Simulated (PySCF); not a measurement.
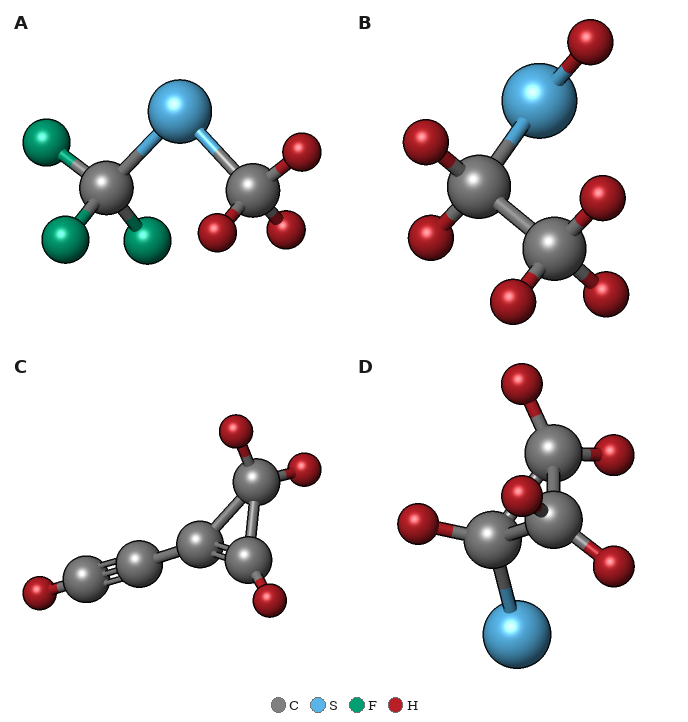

Figure drawn from computed geometries.

Q: Match each picture to its SMILES.
(1) C#CC1=CC1
(2) CSC(F)(F)F
(3) CCS
(4) [S-]C1CC1

A: A is (2), B is (3), C is (1), D is (4).

Cost: 4 timed runs behind this (inputs of 9 atoms) took 6 to 40 s of wall time each, on one thread of Arm Neoverse V1 or Arm Neoverse V2. The hosts were shared with other jobs.
